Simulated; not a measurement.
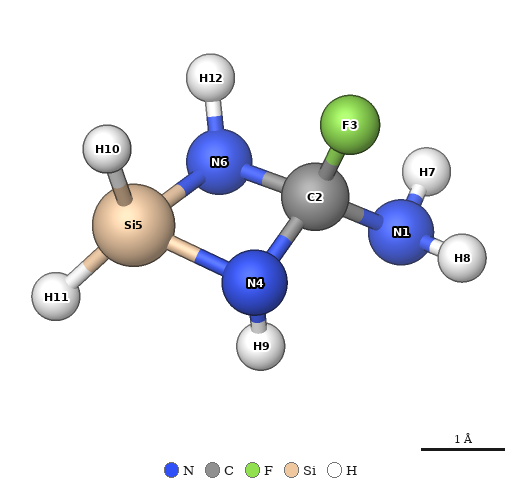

Starting structure of CH$_{6}$FN$_{3}$Si (coarse preliminary run). A ball-and-stick model, seen at a tilt.

The start comes from a force field.

Level of theory: RKS PBE-D4/def2-SVP.

The input:
```yaml
crystal:
  periodic: [false, false, false]
  atoms:
    - {symbol: N, position_ang: [-0.263000, -1.718700, 0.621000]}
    - {symbol: C, position_ang: [0.020800, -0.300900, 0.555000]}
    - {symbol: F, position_ang: [0.469200, 0.180900, 1.694600]}
    - {symbol: N, position_ang: [-1.001500, 0.447300, -0.017300]}
    - {symbol: Si, position_ang: [-0.025600, 1.363300, -0.975900]}
    - {symbol: N, position_ang: [0.862400, -0.004700, -0.587600]}
    - {symbol: H, position_ang: [0.548900, -2.227600, 0.772500]}
    - {symbol: H, position_ang: [-0.875800, -1.828900, 1.401600]}
    - {symbol: H, position_ang: [-1.519200, -0.182300, -0.619900]}
    - {symbol: H, position_ang: [0.518900, 2.533800, -0.211100]}
    - {symbol: H, position_ang: [-0.453000, 1.402700, -2.349900]}
    - {symbol: H, position_ang: [1.794700, 0.280000, -0.249100]}
basis:
  gaussian: {orbitals: def2-SVP}
hamiltonian: {xc: pbe, dispersion: d4}
relax: {f_tol: 0.03, max_steps: 200}
```

Command:
```bash
dft run in.yaml --threads 4 --pin off --events-out ev --progress --plain --max-ram 10444MiB
```

Question: What does the optimiser find from here?

Answer: The atom that moves furthest after the best rigid fit is H9 (0.78 Å). By element the largest moves are H 0.78 Å, N 0.37 Å, F 0.32 Å, Si 0.09 Å, C 0.02 Å. Among the contacts that change: N4–Si5 1.646 → 1.763 Å, C2–F3 1.316 → 1.429 Å, Si5–N6 1.677 → 1.765 Å, Si5–H11 1.439 → 1.504 Å. Among the angles between lasting bonds that change: Si5–N4–H9 107.6° → 128.3°, Si5–N6–H12 109.2° → 129.9°, H10–Si5–H11 125.0° → 108.0°. After 8 accepted moves (9 points after the start) the energy has fallen by 207.2 kJ/mol. Largest force component: 8 eV/Å at the start, 0.02 eV/Å at the end. The line search rejected the trial step at point 4 of the run, counted from 0. Cost: 18 s on 4 threads of Arm Neoverse V1, on a shared host.

History of the run:

```csv
step,"E − E(0), kJ/mol","largest force component, eV/Å",note
0,0.00,8.0048,
1,-161.26,2.4316,
2,-193.57,0.7387,
3,-202.72,0.3865,
4,-202.37,1.0107,rejected
5,-205.40,0.2683,
6,-206.56,0.2197,
7,-206.72,0.1542,
8,-207.00,0.2550,
9,-207.16,0.0200,
```

The structure at the end:

```xyz
12

N    -0.2848   -1.7197    0.4302
C     0.0196   -0.3228    0.5475
F     0.3644   -0.0397    1.9047
N    -1.0521    0.5614    0.1195
Si    0.0248    1.3309   -1.0448
N     1.0944    0.1259   -0.3244
H     0.5926   -2.2516    0.3954
H    -0.7918   -2.0290    1.2702
H    -1.9599    0.1237   -0.0497
H     0.3633    2.7807   -0.8263
H    -0.3051    1.1447   -2.5006
H     2.0113    0.2405    0.1123
```

The end point in the same view:

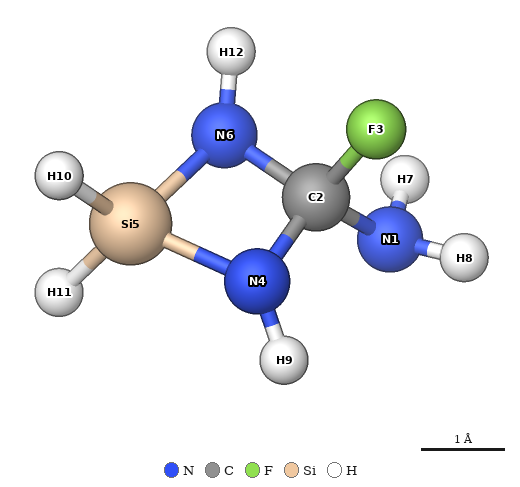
